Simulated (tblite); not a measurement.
**One shape, several levels: HBS (hydrogen boron sulfide)**

Wanted: a comparison of 3 runs (GFN2-xTB, GFN1-xTB, IPEA1-xTB) of HBS (hydrogen boron sulfide). 

The calculation is run with tblite 0.8.0.

12 further runs of the same task are left out: 12 set aside as unsound or not needed.

## (1) The system as given

HBS: 3 atoms, total charge 0, spin state singlet. As SMILES, `B=S`. One bond was lengthened or shortened from a relaxed shape.

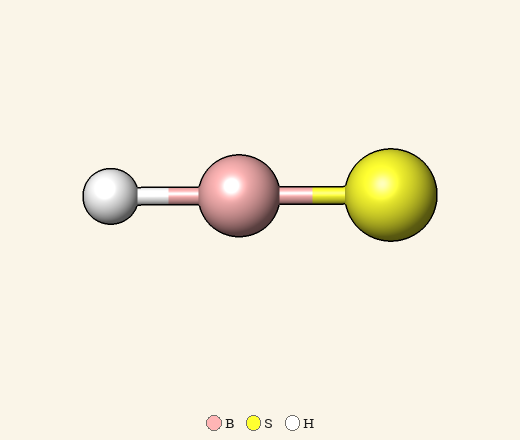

Viewed from a chosen angle; boron pink, sulfur yellow, hydrogen white.

## (2) Energy and gradient at GFN2-xTB (run 1)

xtb_job.py

```python
import json
import numpy as np
from tblite.interface import Calculator

symbols = ["B", "S", "H"]
numbers = np.array([5, 16, 1])
positions = np.array([  # bohr
    [0.018175, 0.006081, -0.063911],
    [0.845554, 0.312595, -2.951488],
    [-0.681265, -0.251485, 2.378277],
])

tb = Calculator("GFN2-xTB", numbers, positions, charge=0, uhf=0)
tb.set("verbosity", 0)
tb.set("accuracy", 0.1)
wfn = tb.singlepoint()

print(f"total energy: {wfn.get('energy') * 27.211386:.8f} eV")
eps = np.atleast_2d(wfn.get("orbital-energies")) * 27.211386
occ = np.atleast_2d(wfn.get("orbital-occupations"))
filled = occ.sum(axis=0) if eps.shape[0] == 1 else occ[0]
homo = np.nonzero(filled > 0.5)[0].max()
print("  MO   occupation   energy/eV")
for i in range(max(0, homo - 4), min(eps.shape[1], homo + 5)):
    print(f"{i + 1:4d} {filled[i]:10.4f} {eps[0, i]:12.4f}")
mu = wfn.get("dipole") * 2.541746
print(f"|mu|: {np.linalg.norm(mu):.4f} D, components " + " ".join(f"{c:.4f}" for c in mu))
q = wfn.get("charges")
g = wfn.get("gradient")
print("atom     charge      dE/dx        dE/dy        dE/dz   (Eh/bohr)")
for i, s in enumerate(symbols):
    print(f"{s:<2}{i + 1:<3} {q[i]:9.4f} {g[i, 0]:12.7f} {g[i, 1]:12.7f} {g[i, 2]:12.7f}")
print(f"gradient norm {np.linalg.norm(g):.6f} Eh/bohr")
out = {k: np.asarray(wfn.get(k)).tolist() for k in ("energy", "gradient", "charges", "dipole", "orbital-energies", "orbital-occupations")}
out.update(symbols=symbols, positions=(positions * 0.529177210903).tolist())
json.dump(out, open("results.json", "w"))
```

Launch:

```console
python xtb_job.py
```

The program printed:

```text
total energy: -135.53948993 eV
  MO   occupation   energy/eV
   1     2.0000     -19.2842
   2     2.0000     -13.5906
   3     2.0000     -12.3244
   4     2.0000     -11.5089
   5     2.0000     -11.5089
   6     0.0000      -6.7721
   7     0.0000      -6.7721
   8     0.0000      -2.5263
   9     0.0000      -0.1314
|mu|: 2.3138 D, components -0.6341 -0.2354 2.2128
atom     charge      dE/dx        dE/dy        dE/dz   (Eh/bohr)
B 1      0.2802    0.0136772    0.0050124   -0.0477733
S 2     -0.2170    0.0021292    0.0007977   -0.0074246
H 3     -0.0632   -0.0158064   -0.0058101    0.0551979
gradient norm 0.076715 Eh/bohr
```

Wall time 0.16 s (1 thread of Arm Neoverse V1, shared host).

## (3) Energy and forces at GFN1-xTB (run 2)

run.py

```python
import json
import numpy as np
from tblite.interface import Calculator

symbols = ["B", "S", "H"]
numbers = np.array([5, 16, 1])
positions = np.array([
    [0.009618, 0.003218, -0.033820],
    [0.447448, 0.165418, -1.561860],
    [-0.360510, -0.133080, 1.258530],
]) / 0.529177210903  # angstrom to bohr

tb = Calculator("GFN1-xTB", numbers, positions, charge=0, uhf=0)
tb.set("accuracy", 0.1)
tb.add("spin-polarization", 1.0)
sp = tb.singlepoint()

print(f"Total energy: {sp.get('energy') * 27.211386:.8f} eV")
eps = np.atleast_2d(sp.get("orbital-energies")) * 27.211386
occ = np.atleast_2d(sp.get("orbital-occupations"))
filled = occ.sum(axis=0) if eps.shape[0] == 1 else occ[0]
homo = np.nonzero(filled > 0.5)[0].max()
print(f"HOMO {eps[0, homo]:.4f} eV")
if homo + 1 < eps.shape[1]:
    print(f"LUMO {eps[0, homo + 1]:.4f} eV, gap {eps[0, homo + 1] - eps[0, homo]:.4f} eV")
mu = sp.get("dipole") * 2.541746
print(f"Dipole moment: {np.linalg.norm(mu):.4f} D, components " + " ".join(f"{c:.4f}" for c in mu))
q = sp.get("charges")
g = sp.get("gradient")
print("atom     charge      dE/dx        dE/dy        dE/dz   (Eh/bohr)")
for i, s in enumerate(symbols):
    print(f"{s:<2}{i + 1:<3} {q[i]:9.4f} {g[i, 0]:12.7f} {g[i, 1]:12.7f} {g[i, 2]:12.7f}")
print(f"gradient norm {np.linalg.norm(g):.6f} Eh/bohr")
out = {k: np.asarray(sp.get(k)).tolist() for k in ("energy", "gradient", "charges", "dipole", "orbital-energies", "orbital-occupations")}
out.update(symbols=symbols, positions=(positions * 0.529177210903).tolist())
json.dump(out, open("results.json", "w"))
```

Launch:

```console
python run.py
```

The program printed:

```text
------------------------------------------------------------
  cycle        total energy    energy error   density error
------------------------------------------------------------
      1     -5.560284230203  -5.6177754E+00   3.4287653E-01
      2     -5.586462173182  -2.6177943E-02   2.7752979E-01
      3     -5.615903221316  -2.9441048E-02   1.3583125E-01
      4     -5.616716446779  -8.1322546E-04   3.1806791E-02
      5     -5.617219950060  -5.0350328E-04   2.1921641E-02
      6     -5.617744162365  -5.2421231E-04   3.3394901E-04
      7     -5.617744256631  -9.4266017E-08   1.2112860E-04
      8     -5.617744268981  -1.2349878E-08   3.4628376E-06
      9     -5.617744268992  -1.0671464E-11   9.9596980E-08
------------------------------------------------------------

 total:                                   0.002 sec
Total energy: -152.86660775 eV
HOMO -12.1067 eV
LUMO -6.4678 eV, gap 5.6388 eV
Dipole moment: 1.2010 D, components -0.3292 -0.1223 1.1486
atom     charge      dE/dx        dE/dy        dE/dz   (Eh/bohr)
B 1      0.2384    0.0142842    0.0052338   -0.0498942
S 2     -0.1770    0.0008083    0.0003106   -0.0028128
H 3     -0.0613   -0.0150925   -0.0055445    0.0527069
gradient norm 0.075935 Eh/bohr
```

Wall time 0.16 s (1 thread of Arm Neoverse V1, shared host).

## (4) Energy and forces at IPEA1-xTB (run 3)

run.py: that of step 3 with these lines changed.

```diff
@@ -6,14 +6,14 @@
 numbers = np.array([5, 16, 1])
-positions = np.array([
-    [0.009618, 0.003218, -0.033820],
-    [0.447448, 0.165418, -1.561860],
-    [-0.360510, -0.133080, 1.258530],
-]) / 0.529177210903  # angstrom to bohr
+positions = np.array([  # bohr
+    [0.018175, 0.006081, -0.063911],
+    [0.845554, 0.312595, -2.951488],
+    [-0.681265, -0.251485, 2.378277],
+])
 
-tb = Calculator("GFN1-xTB", numbers, positions, charge=0, uhf=0)
-tb.set("accuracy", 0.1)
-tb.add("spin-polarization", 1.0)
-sp = tb.singlepoint()
+calculator = Calculator("IPEA1-xTB", numbers, positions, charge=0, uhf=0)
+calculator.set("accuracy", 0.1)
+calculator.add("spin-polarization", 1.0)
+sp = calculator.singlepoint()
 
-print(f"Total energy: {sp.get('energy') * 27.211386:.8f} eV")
+print(f"Total energy: {sp.get('energy'):.8f} Eh")
 eps = np.atleast_2d(sp.get("orbital-energies")) * 27.211386
@@ -26,3 +26,3 @@
 mu = sp.get("dipole") * 2.541746
-print(f"Dipole moment: {np.linalg.norm(mu):.4f} D, components " + " ".join(f"{c:.4f}" for c in mu))
+print(f"|mu|: {np.linalg.norm(mu):.4f} D, components " + " ".join(f"{c:.4f}" for c in mu))
 q = sp.get("charges")
```

Launch:

```console
python run.py
```

The program printed:

```text
------------------------------------------------------------
  cycle        total energy    energy error   density error
------------------------------------------------------------
      1     -5.761701425317  -5.8451776E+00   3.3038444E-01
      2     -5.749460289992   1.2241135E-02   3.1731263E-01
      3     -5.840798878934  -9.1338589E-02   1.4280622E-01
      4     -5.842585865443  -1.7869865E-03   1.6552498E-02
      5     -5.843131795781  -5.4593034E-04   1.7272474E-03
      6     -5.843134168721  -2.3729406E-06   4.0481951E-04
      7     -5.843134331089  -1.6236720E-07   1.3806534E-04
      8     -5.843134368685  -3.7596565E-08   1.8663287E-06
------------------------------------------------------------

 total:                                   0.002 sec
Total energy: -5.84313437 Eh
HOMO -13.3634 eV
LUMO -6.8869 eV, gap 6.4765 eV
|mu|: 0.9696 D, components -0.2657 -0.0985 0.9273
atom     charge      dE/dx        dE/dy        dE/dz   (Eh/bohr)
B 1      0.0216    0.0263230    0.0096742   -0.0919240
S 2     -0.0704   -0.0036604   -0.0013436    0.0127840
H 3      0.0488   -0.0226625   -0.0083306    0.0791400
gradient norm 0.127520 Eh/bohr
```

Wall time 0.16 s (1 thread of Arm Neoverse V1, shared host).

## (5) All runs side by side

| run | level | spin polarization | energy (Eh) | dipole moment (D) | HOMO energy (eV) | LUMO energy (eV) | wall time |
| --- | --- | --- | --- | --- | --- | --- | --- |
| 1 | GFN2-xTB | – | -4.980984 | 2.31 | -11.51 | -6.77 | 0.16 s |
| 2 | GFN1-xTB | 1 | -5.617744 | 1.20 | -12.11 | -6.47 | 0.16 s |
| 3 | IPEA1-xTB | 1 | -5.843134 | 0.97 | -13.36 | -6.89 | 0.16 s |

## (6) Summary of results

| quantity | value |
| --- | --- |
| run 3: total energy | -5.84313 Eh |
| run 3: dipole moment | 0.97 D |
| run 3: HOMO energy | -13.36 eV |
| run 3: LUMO energy | -6.89 eV |
| run 3: HOMO–LUMO gap | 6.48 eV |
| run 3: largest force on an atom | 4.942 eV/Å |

**Reading.** The dipole moment (its size) runs from 0.97 D (IPEA1-xTB) to 2.31 D (GFN2-xTB). The HOMO–LUMO gap runs from 4.74 eV (GFN2-xTB) to 6.48 eV (IPEA1-xTB). Force-field and semi-empirical energies have zeros of their own, so their totals don't compare. All runs together took 0.48 s, the longest 0.16 s.
